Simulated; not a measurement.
## Molecular dynamics of AlHCl3F (part 1 of 4)

System: AlHCl3F.
Method: RKS PBE-D4/def2-SVP.

It belongs to a series of runs on one base structure; here: dynamics from the highest image of the converged band. Figures and captions count atoms from 1; the log counts them from 0 in places.

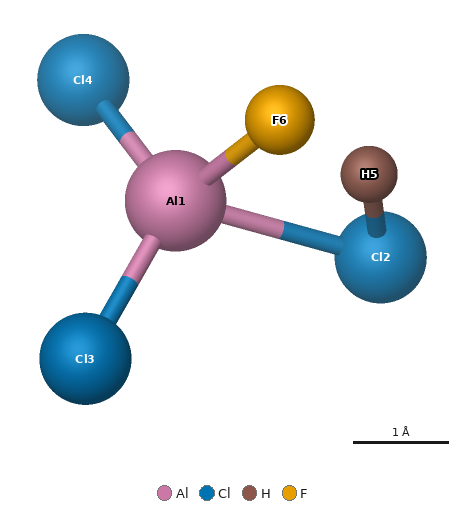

**Figure 1.** The structure as given in the input (ball-and-stick view, seen at a tilt; atoms are numbered from 1 in the order of the input). Sticks mark near contacts. Bond lengths as drawn: Al–Cl 2.09 to 2.38 Å, Al–F 1.79 Å and Cl–H 1.46 Å.

Input
```yaml
crystal:
  periodic: [false, false, false]
  atoms:
    - { symbol: Al, position_ang: [-0.407283, -0.340942, -0.187795] }
    - { symbol: Cl, position_ang: [1.211566, 1.368863, -0.538866] }
    - { symbol: Cl, position_ang: [0.171076, -2.106527, -1.155187] }
    - { symbol: Cl, position_ang: [-2.34741, 0.433699, -0.342169] }
    - { symbol: H, position_ang: [1.052068, 0.78502, 0.791663] }
    - { symbol: F, position_ang: [0.319982, -0.140111, 1.432255] }
basis:
  gaussian: { orbitals: def2-SVP }
hamiltonian:
  xc: pbe
  dispersion: d4
md:
  timestep: 0.5
  n_steps: 200
  ensemble: nve
  temperature: 100.0
  initial_velocities: maxwell_boltzmann
  seed: 7516
```

Hardware: 2 threads of Intel Xeon (Sapphire Rapids), 16 GiB of memory available, shared host.

Launch command:
```bash
dft run input.yaml --threads 2 --pin off --max-ram 3072MiB --backend cpu --events-out ev --progress --plain --runs-dir out
```

Output
```
Engine: dft, x86_64-unknown-linux-gnu
Functional definition: PBE
  parameter kappa = 0.804
  parameter beta = 0.06672455060314922
  exchange = pbe_x(kappa = kappa, mu = beta*pi^2/3)
  correlation = pbe_c(beta = beta)
984 factors; their error is unknown
mean field evaluation 1: about -46864.5560 eV, gradient 3.4e1 eV
mean field evaluation 2: about -46857.9946 eV, gradient 7.3e1 eV
mean field evaluation 4: about -46866.5530 eV, gradient 2.3e0 eV
mean field evaluation 8: about -46866.5687 eV, gradient 2.3e-2 eV
mean field evaluation 16: about -46866.5062 eV, gradient 3.2e-5 eV
mean field -46866.50616292 eV, -1722.3123342283 hartree, gradient 3.2e-5 eV, S^2 0.000000; 0 other end points of the search recorded, 0 dependent functions left out
the calculation of the forces begins
reference -46866.50619788 eV, -1722.3123355133 hartree; 37, 37 occupied and 54, 54 virtual orbitals, 984 factors
md step     0: t =     0.00 fs  T =   100.0 K  F+E_penalty+E_count = -46866.69683515 eV  E_kin = 0.051704 eV  conserved = -46866.64513115 eV  (24 SCF iters)
these checks for a lower state are left out or cut short: starts, cluster_reference, orbital_swaps, neighbouring_geometries, increment
984 factors; their error is unknown
mean field -46866.50596307 eV, -1722.3123268843 hartree, gradient 8.0e-6 eV, S^2 0.000000; 0 other end points of the search recorded, 0 dependent functions left out
the calculation of the forces begins
reference -46866.50599804 eV, -1722.3123281692 hartree; 37, 37 occupied and 54, 54 virtual orbitals, 984 factors
md step     1: t =     0.50 fs  T =    99.6 K  F+E_penalty+E_count = -46866.69664977 eV  E_kin = 0.051519 eV  conserved = -46866.64513094 eV  (22 SCF iters)
[... from here on the SCF iterations and repeated set-up lines of each step are left out, up to the last step ...]
md step     2: t =     1.00 fs  T =    98.8 K  F+E_penalty+E_count = -46866.69621894 eV  E_kin = 0.051089 eV  conserved = -46866.64513015 eV  (22 SCF iters)
md step     3: t =     1.50 fs  T =    97.5 K  F+E_penalty+E_count = -46866.69555586 eV  E_kin = 0.050427 eV  conserved = -46866.64512883 eV  (21 SCF iters)
md step     4: t =     2.00 fs  T =    95.8 K  F+E_penalty+E_count = -46866.69468208 eV  E_kin = 0.049555 eV  conserved = -46866.64512698 eV  (21 SCF iters)
md step     5: t =     2.50 fs  T =    93.8 K  F+E_penalty+E_count = -46866.69362651 eV  E_kin = 0.048502 eV  conserved = -46866.64512488 eV  (21 SCF iters)
md step     6: t =     3.00 fs  T =    91.5 K  F+E_penalty+E_count = -46866.69242312 eV  E_kin = 0.047301 eV  conserved = -46866.64512257 eV  (21 SCF iters)
md step     7: t =     3.50 fs  T =    88.9 K  F+E_penalty+E_count = -46866.69110931 eV  E_kin = 0.045989 eV  conserved = -46866.64512014 eV  (21 SCF iters)
md step     8: t =     4.00 fs  T =    86.3 K  F+E_penalty+E_count = -46866.68972373 eV  E_kin = 0.044606 eV  conserved = -46866.64511780 eV  (21 SCF iters)
md step     9: t =     4.50 fs  T =    83.5 K  F+E_penalty+E_count = -46866.68830400 eV  E_kin = 0.043188 eV  conserved = -46866.64511564 eV  (21 SCF iters)
md step    10: t =     5.00 fs  T =    80.8 K  F+E_penalty+E_count = -46866.68688481 eV  E_kin = 0.041771 eV  conserved = -46866.64511376 eV  (21 SCF iters)
md step    11: t =     5.50 fs  T =    78.1 K  F+E_penalty+E_count = -46866.68549624 eV  E_kin = 0.040384 eV  conserved = -46866.64511225 eV  (21 SCF iters)
md step    12: t =     6.00 fs  T =    75.5 K  F+E_penalty+E_count = -46866.68416240 eV  E_kin = 0.039051 eV  conserved = -46866.64511116 eV  (22 SCF iters)
md step    13: t =     6.50 fs  T =    73.1 K  F+E_penalty+E_count = -46866.68290063 eV  E_kin = 0.037790 eV  conserved = -46866.64511051 eV  (22 SCF iters)
md step    14: t =     7.00 fs  T =    70.8 K  F+E_penalty+E_count = -46866.68172134 eV  E_kin = 0.036611 eV  conserved = -46866.64511037 eV  (22 SCF iters)
md step    15: t =     7.50 fs  T =    68.7 K  F+E_penalty+E_count = -46866.68062807 eV  E_kin = 0.035517 eV  conserved = -46866.64511061 eV  (22 SCF iters)
md step    16: t =     8.00 fs  T =    66.7 K  F+E_penalty+E_count = -46866.67961846 eV  E_kin = 0.034507 eV  conserved = -46866.64511103 eV  (22 SCF iters)
md step    17: t =     8.50 fs  T =    64.9 K  F+E_penalty+E_count = -46866.67868590 eV  E_kin = 0.033574 eV  conserved = -46866.64511164 eV  (22 SCF iters)
md step    18: t =     9.00 fs  T =    63.3 K  F+E_penalty+E_count = -46866.67782096 eV  E_kin = 0.032709 eV  conserved = -46866.64511230 eV  (22 SCF iters)
md step    19: t =     9.50 fs  T =    61.7 K  F+E_penalty+E_count = -46866.67701355 eV  E_kin = 0.031901 eV  conserved = -46866.64511286 eV  (22 SCF iters)
md step    20: t =    10.00 fs  T =    60.2 K  F+E_penalty+E_count = -46866.67625520 eV  E_kin = 0.031142 eV  conserved = -46866.64511322 eV  (22 SCF iters)
md step    21: t =    10.50 fs  T =    58.8 K  F+E_penalty+E_count = -46866.67554094 eV  E_kin = 0.030428 eV  conserved = -46866.64511325 eV  (22 SCF iters)
md step    22: t =    11.00 fs  T =    57.6 K  F+E_penalty+E_count = -46866.67487112 eV  E_kin = 0.029758 eV  conserved = -46866.64511281 eV  (25 SCF iters)
md step    23: t =    11.50 fs  T =    56.4 K  F+E_penalty+E_count = -46866.67425282 eV  E_kin = 0.029141 eV  conserved = -46866.64511200 eV  (22 SCF iters)
md step    24: t =    12.00 fs  T =    55.3 K  F+E_penalty+E_count = -46866.67370019 eV  E_kin = 0.028589 eV  conserved = -46866.64511104 eV  (22 SCF iters)
md step    25: t =    12.50 fs  T =    54.4 K  F+E_penalty+E_count = -46866.67323318 eV  E_kin = 0.028124 eV  conserved = -46866.64510946 eV  (22 SCF iters)
md step    26: t =    13.00 fs  T =    53.7 K  F+E_penalty+E_count = -46866.67287778 eV  E_kin = 0.027770 eV  conserved = -46866.64510771 eV  (22 SCF iters)
md step    27: t =    13.50 fs  T =    53.3 K  F+E_penalty+E_count = -46866.67266256 eV  E_kin = 0.027557 eV  conserved = -46866.64510594 eV  (22 SCF iters)
md step    28: t =    14.00 fs  T =    53.2 K  F+E_penalty+E_count = -46866.67261609 eV  E_kin = 0.027512 eV  conserved = -46866.64510441 eV  (22 SCF iters)
md step    29: t =    14.50 fs  T =    53.5 K  F+E_penalty+E_count = -46866.67276330 eV  E_kin = 0.027660 eV  conserved = -46866.64510328 eV  (22 SCF iters)
md step    30: t =    15.00 fs  T =    54.2 K  F+E_penalty+E_count = -46866.67312215 eV  E_kin = 0.028019 eV  conserved = -46866.64510274 eV  (21 SCF iters)
md step    31: t =    15.50 fs  T =    55.3 K  F+E_penalty+E_count = -46866.67370059 eV  E_kin = 0.028598 eV  conserved = -46866.64510301 eV  (21 SCF iters)
md step    32: t =    16.00 fs  T =    56.8 K  F+E_penalty+E_count = -46866.67449415 eV  E_kin = 0.029390 eV  conserved = -46866.64510417 eV  (18 SCF iters)
md step    33: t =    16.50 fs  T =    58.8 K  F+E_penalty+E_count = -46866.67548488 eV  E_kin = 0.030379 eV  conserved = -46866.64510612 eV  (21 SCF iters)
md step    34: t =    17.00 fs  T =    61.0 K  F+E_penalty+E_count = -46866.67664190 eV  E_kin = 0.031533 eV  conserved = -46866.64510879 eV  (22 SCF iters)
md step    35: t =    17.50 fs  T =    63.5 K  F+E_penalty+E_count = -46866.67792297 eV  E_kin = 0.032811 eV  conserved = -46866.64511202 eV  (22 SCF iters)
md step    36: t =    18.00 fs  T =    66.1 K  F+E_penalty+E_count = -46866.67927742 eV  E_kin = 0.034162 eV  conserved = -46866.64511550 eV  (22 SCF iters)
md step    37: t =    18.50 fs  T =    68.7 K  F+E_penalty+E_count = -46866.68065026 eV  E_kin = 0.035531 eV  conserved = -46866.64511898 eV  (22 SCF iters)
md step    38: t =    19.00 fs  T =    71.3 K  F+E_penalty+E_count = -46866.68198643 eV  E_kin = 0.036864 eV  conserved = -46866.64512220 eV  (22 SCF iters)
md step    39: t =    19.50 fs  T =    73.7 K  F+E_penalty+E_count = -46866.68323519 eV  E_kin = 0.038110 eV  conserved = -46866.64512490 eV  (22 SCF iters)
md step    40: t =    20.00 fs  T =    75.9 K  F+E_penalty+E_count = -46866.68435400 eV  E_kin = 0.039227 eV  conserved = -46866.64512690 eV  (22 SCF iters)
md step    41: t =    20.50 fs  T =    77.7 K  F+E_penalty+E_count = -46866.68531159 eV  E_kin = 0.040184 eV  conserved = -46866.64512807 eV  (22 SCF iters)
md step    42: t =    21.00 fs  T =    79.2 K  F+E_penalty+E_count = -46866.68608991 eV  E_kin = 0.040962 eV  conserved = -46866.64512837 eV  (22 SCF iters)
md step    43: t =    21.50 fs  T =    80.4 K  F+E_penalty+E_count = -46866.68668483 eV  E_kin = 0.041557 eV  conserved = -46866.64512782 eV  (22 SCF iters)
md step    44: t =    22.00 fs  T =    81.2 K  F+E_penalty+E_count = -46866.68710565 eV  E_kin = 0.041979 eV  conserved = -46866.64512653 eV  (22 SCF iters)
md step    45: t =    22.50 fs  T =    81.7 K  F+E_penalty+E_count = -46866.68737347 eV  E_kin = 0.042249 eV  conserved = -46866.64512468 eV  (22 SCF iters)
md step    46: t =    23.00 fs  T =    82.0 K  F+E_penalty+E_count = -46866.68751848 eV  E_kin = 0.042396 eV  conserved = -46866.64512245 eV  (25 SCF iters)
md step    47: t =    23.50 fs  T =    82.1 K  F+E_penalty+E_count = -46866.68757681 eV  E_kin = 0.042457 eV  conserved = -46866.64512007 eV  (22 SCF iters)
md step    48: t =    24.00 fs  T =    82.1 K  F+E_penalty+E_count = -46866.68758659 eV  E_kin = 0.042469 eV  conserved = -46866.64511781 eV  (22 SCF iters)
md step    49: t =    24.50 fs  T =    82.1 K  F+E_penalty+E_count = -46866.68758405 eV  E_kin = 0.042468 eV  conserved = -46866.64511592 eV  (21 SCF iters)
md step    50: t =    25.00 fs  T =    82.2 K  F+E_penalty+E_count = -46866.68759950 eV  E_kin = 0.042485 eV  conserved = -46866.64511461 eV  (21 SCF iters)
md step    51: t =    25.50 fs  T =    82.3 K  F+E_penalty+E_count = -46866.68765390 eV  E_kin = 0.042540 eV  conserved = -46866.64511408 eV  (22 SCF iters)
md step    52: t =    26.00 fs  T =    82.5 K  F+E_penalty+E_count = -46866.68775588 eV  E_kin = 0.042641 eV  conserved = -46866.64511446 eV  (27 SCF iters)
md step    53: t =    26.50 fs  T =    82.7 K  F+E_penalty+E_count = -46866.68789986 eV  E_kin = 0.042784 eV  conserved = -46866.64511579 eV  (27 SCF iters)
md step    54: t =    27.00 fs  T =    83.1 K  F+E_penalty+E_count = -46866.68806536 eV  E_kin = 0.042947 eV  conserved = -46866.64511803 eV  (27 SCF iters)
md step    55: t =    27.50 fs  T =    83.4 K  F+E_penalty+E_count = -46866.68821792 eV  E_kin = 0.043097 eV  conserved = -46866.64512104 eV  (27 SCF iters)
md step    56: t =    28.00 fs  T =    83.5 K  F+E_penalty+E_count = -46866.68831174 eV  E_kin = 0.043187 eV  conserved = -46866.64512454 eV  (27 SCF iters)
md step    57: t =    28.50 fs  T =    83.5 K  F+E_penalty+E_count = -46866.68829427 eV  E_kin = 0.043166 eV  conserved = -46866.64512813 eV  (27 SCF iters)
md step    58: t =    29.00 fs  T =    83.1 K  F+E_penalty+E_count = -46866.68811256 eV  E_kin = 0.042981 eV  conserved = -46866.64513132 eV  (27 SCF iters)
md step    59: t =    29.50 fs  T =    82.4 K  F+E_penalty+E_count = -46866.68772114 eV  E_kin = 0.042588 eV  conserved = -46866.64513355 eV  (27 SCF iters)
md step    60: t =    30.00 fs  T =    81.1 K  F+E_penalty+E_count = -46866.68709049 eV  E_kin = 0.041956 eV  conserved = -46866.64513431 eV  (27 SCF iters)
md step    61: t =    30.50 fs  T =    79.5 K  F+E_penalty+E_count = -46866.68621506 eV  E_kin = 0.041082 eV  conserved = -46866.64513319 eV  (27 SCF iters)
md step    62: t =    31.00 fs  T =    77.3 K  F+E_penalty+E_count = -46866.68511919 eV  E_kin = 0.039989 eV  conserved = -46866.64513000 eV  (27 SCF iters)
md step    63: t =    31.50 fs  T =    74.9 K  F+E_penalty+E_count = -46866.68385933 eV  E_kin = 0.038734 eV  conserved = -46866.64512491 eV  (25 SCF iters)
md step    64: t =    32.00 fs  T =    72.3 K  F+E_penalty+E_count = -46866.68252131 eV  E_kin = 0.037403 eV  conserved = -46866.64511873 eV  (25 SCF iters)
md step    65: t =    32.50 fs  T =    69.8 K  F+E_penalty+E_count = -46866.68121028 eV  E_kin = 0.036098 eV  conserved = -46866.64511182 eV  (25 SCF iters)
md step    66: t =    33.00 fs  T =    67.6 K  F+E_penalty+E_count = -46866.68003808 eV  E_kin = 0.034932 eV  conserved = -46866.64510564 eV  (25 SCF iters)
md step    67: t =    33.50 fs  T =    65.8 K  F+E_penalty+E_count = -46866.67910425 eV  E_kin = 0.034003 eV  conserved = -46866.64510120 eV  (25 SCF iters)
md step    68: t =    34.00 fs  T =    64.6 K  F+E_penalty+E_count = -46866.67847888 eV  E_kin = 0.033379 eV  conserved = -46866.64509949 eV  (21 SCF iters)
md step    69: t =    34.50 fs  T =    64.0 K  F+E_penalty+E_count = -46866.67818841 eV  E_kin = 0.033087 eV  conserved = -46866.64510095 eV  (21 SCF iters)
md step    70: t =    35.00 fs  T =    64.0 K  F+E_penalty+E_count = -46866.67820930 eV  E_kin = 0.033104 eV  conserved = -46866.64510536 eV  (22 SCF iters)
md step    71: t =    35.50 fs  T =    64.5 K  F+E_penalty+E_count = -46866.67847113 eV  E_kin = 0.033359 eV  conserved = -46866.64511198 eV  (22 SCF iters)
md step    72: t =    36.00 fs  T =    65.3 K  F+E_penalty+E_count = -46866.67886903 eV  E_kin = 0.033749 eV  conserved = -46866.64511958 eV  (22 SCF iters)
md step    73: t =    36.50 fs  T =    66.1 K  F+E_penalty+E_count = -46866.67928298 eV  E_kin = 0.034156 eV  conserved = -46866.64512675 eV  (23 SCF iters)
md step    74: t =    37.00 fs  T =    66.7 K  F+E_penalty+E_count = -46866.67959986 eV  E_kin = 0.034468 eV  conserved = -46866.64513218 eV  (22 SCF iters)
md step    75: t =    37.50 fs  T =    66.9 K  F+E_penalty+E_count = -46866.67973389 eV  E_kin = 0.034599 eV  conserved = -46866.64513494 eV  (23 SCF iters)
md step    76: t =    38.00 fs  T =    66.7 K  F+E_penalty+E_count = -46866.67964127 eV  E_kin = 0.034507 eV  conserved = -46866.64513462 eV  (22 SCF iters)
md step    77: t =    38.50 fs  T =    66.1 K  F+E_penalty+E_count = -46866.67932679 eV  E_kin = 0.034195 eV  conserved = -46866.64513136 eV  (23 SCF iters)
md step    78: t =    39.00 fs  T =    65.2 K  F+E_penalty+E_count = -46866.67884187 eV  E_kin = 0.033716 eV  conserved = -46866.64512579 eV  (22 SCF iters)
md step    79: t =    39.50 fs  T =    64.1 K  F+E_penalty+E_count = -46866.67827493 eV  E_kin = 0.033156 eV  conserved = -46866.64511882 eV  (21 SCF iters)
md step    80: t =    40.00 fs  T =    63.1 K  F+E_penalty+E_count = -46866.67773623 eV  E_kin = 0.032625 eV  conserved = -46866.64511142 eV  (21 SCF iters)
md step    81: t =    40.50 fs  T =    62.3 K  F+E_penalty+E_count = -46866.67734058 eV  E_kin = 0.032235 eV  conserved = -46866.64510509 eV  (21 SCF iters)
md step    82: t =    41.00 fs  T =    62.1 K  F+E_penalty+E_count = -46866.67718810 eV  E_kin = 0.032087 eV  conserved = -46866.64510064 eV  (21 SCF iters)
md step    83: t =    41.50 fs  T =    62.4 K  F+E_penalty+E_count = -46866.67734923 eV  E_kin = 0.032250 eV  conserved = -46866.64509902 eV  (21 SCF iters)
md step    84: t =    42.00 fs  T =    63.3 K  F+E_penalty+E_count = -46866.67785199 eV  E_kin = 0.032752 eV  conserved = -46866.64510022 eV  (21 SCF iters)
md step    85: t =    42.50 fs  T =    64.9 K  F+E_penalty+E_count = -46866.67867688 eV  E_kin = 0.033572 eV  conserved = -46866.64510445 eV  (21 SCF iters)
md step    86: t =    43.00 fs  T =    67.0 K  F+E_penalty+E_count = -46866.67975656 eV  E_kin = 0.034645 eV  conserved = -46866.64511124 eV  (21 SCF iters)
md step    87: t =    43.50 fs  T =    69.4 K  F+E_penalty+E_count = -46866.68098348 eV  E_kin = 0.035864 eV  conserved = -46866.64511975 eV  (25 SCF iters)
md step    88: t =    44.00 fs  T =    71.7 K  F+E_penalty+E_count = -46866.68222390 eV  E_kin = 0.037095 eV  conserved = -46866.64512869 eV  (25 SCF iters)
md step    89: t =    44.50 fs  T =    73.9 K  F+E_penalty+E_count = -46866.68333784 eV  E_kin = 0.038201 eV  conserved = -46866.64513672 eV  (25 SCF iters)
md step    90: t =    45.00 fs  T =    75.5 K  F+E_penalty+E_count = -46866.68420170 eV  E_kin = 0.039059 eV  conserved = -46866.64514223 eV  (25 SCF iters)
md step    91: t =    45.50 fs  T =    76.6 K  F+E_penalty+E_count = -46866.68473159 eV  E_kin = 0.039587 eV  conserved = -46866.64514411 eV  (25 SCF iters)
md step    92: t =    46.00 fs  T =    76.9 K  F+E_penalty+E_count = -46866.68490136 eV  E_kin = 0.039760 eV  conserved = -46866.64514173 eV  (26 SCF iters)
md step    93: t =    46.50 fs  T =    76.6 K  F+E_penalty+E_count = -46866.68475178 eV  E_kin = 0.039616 eV  conserved = -46866.64513531 eV  (25 SCF iters)
md step    94: t =    47.00 fs  T =    75.9 K  F+E_penalty+E_count = -46866.68438676 eV  E_kin = 0.039261 eV  conserved = -46866.64512595 eV  (25 SCF iters)
md step    95: t =    47.50 fs  T =    75.1 K  F+E_penalty+E_count = -46866.68395500 eV  E_kin = 0.038840 eV  conserved = -46866.64511529 eV  (21 SCF iters)
md step    96: t =    48.00 fs  T =    74.5 K  F+E_penalty+E_count = -46866.68362098 eV  E_kin = 0.038515 eV  conserved = -46866.64510622 eV  (21 SCF iters)
md step    97: t =    48.50 fs  T =    74.3 K  F+E_penalty+E_count = -46866.68352719 eV  E_kin = 0.038427 eV  conserved = -46866.64510058 eV  (21 SCF iters)
md step    98: t =    49.00 fs  T =    74.8 K  F+E_penalty+E_count = -46866.68376192 eV  E_kin = 0.038662 eV  conserved = -46866.64509984 eV  (21 SCF iters)
md step    99: t =    49.50 fs  T =    75.9 K  F+E_penalty+E_count = -46866.68433725 eV  E_kin = 0.039233 eV  conserved = -46866.64510413 eV  (21 SCF iters)
md step   100: t =    50.00 fs  T =    77.5 K  F+E_penalty+E_count = -46866.68518567 eV  E_kin = 0.040073 eV  conserved = -46866.64511251 eV  (21 SCF iters)
md step   101: t =    50.50 fs  T =    79.4 K  F+E_penalty+E_count = -46866.68617533 eV  E_kin = 0.041052 eV  conserved = -46866.64512303 eV  (21 SCF iters)
md step   102: t =    51.00 fs  T =    81.2 K  F+E_penalty+E_count = -46866.68714028 eV  E_kin = 0.042007 eV  conserved = -46866.64513334 eV  (22 SCF iters)
md step   103: t =    51.50 fs  T =    82.7 K  F+E_penalty+E_count = -46866.68791724 eV  E_kin = 0.042776 eV  conserved = -46866.64514127 eV  (22 SCF iters)
md step   104: t =    52.00 fs  T =    83.6 K  F+E_penalty+E_count = -46866.68837946 eV  E_kin = 0.043234 eV  conserved = -46866.64514532 eV  (26 SCF iters)
md step   105: t =    52.50 fs  T =    83.8 K  F+E_penalty+E_count = -46866.68846051 eV  E_kin = 0.043316 eV  conserved = -46866.64514496 eV  (26 SCF iters)
md step   106: t =    53.00 fs  T =    83.2 K  F+E_penalty+E_count = -46866.68816358 eV  E_kin = 0.043023 eV  conserved = -46866.64514051 eV  (26 SCF iters)
```

Cost: the PBE-D4/def2-SVP dynamics run behind this (6 atoms in its input) needed 3 min of wall time on 2 threads of Intel Xeon Platinum 8488C (Sapphire Rapids). The machine was shared, and the program was a development build.
